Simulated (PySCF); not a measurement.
System: C$_{5}$H$_{4}$Cl$_{2}$O (SMILES O=C1CC=C1C(Cl)Cl).

```tsv
atom	x (Å)	y (Å)	z (Å)
O	-0.9362	1.3567	1.9391
C	-0.7503	0.7290	0.9266
C	-1.7523	0.0739	-0.0854
C	-0.6040	-0.7143	-0.6039
C	0.2960	-0.0762	0.0906
C	1.7481	-0.0703	0.0531
Cl	2.6572	1.1881	-1.0093
Cl	2.3917	-1.6526	-0.4267
H	-2.5031	-0.4518	0.3759
H	-2.2640	0.7222	-0.9161
H	-0.7758	-1.3580	-1.4683
H	2.1824	0.1901	1.0042
```

Geometry: GFN2-xTB, normal-mode sample at 600 K.

The calculation used PBE0/pcSseg-1, SCF density, gas phase, non-relativistic in PySCF.

**What can the converged electron density and electron localisation function tell about the bonding?**

C–O (1.21 Å): ρ at the midpoint is about 3.3 e/Å³; the ELF peaks at about 0.85 between the atoms (a multiple bond).
C–C (1.30 Å): ρ is about 2.4 e/Å³ halfway; the ELF peaks at about 0.90 between the atoms (a multiple bond).
C–C (1.45 Å): ρ is about 1.9 e/Å³ halfway; the ELF peaks at about 0.95 between the atoms (localised, covalent bonding).

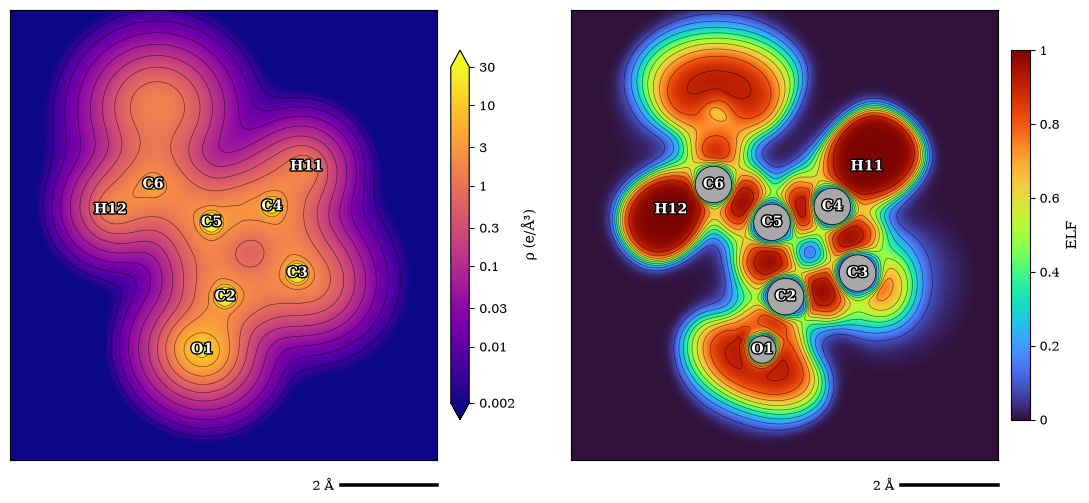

Computed electron density and electron localisation function on the plane of atoms C3, C2 and C5, in this order. Grey discs cover the atomic cores in the ELF map. 

The PBE0/pcSseg-1 NMR shielding run behind this (12 atoms in its input) took 46 s on one thread (processor not recorded).
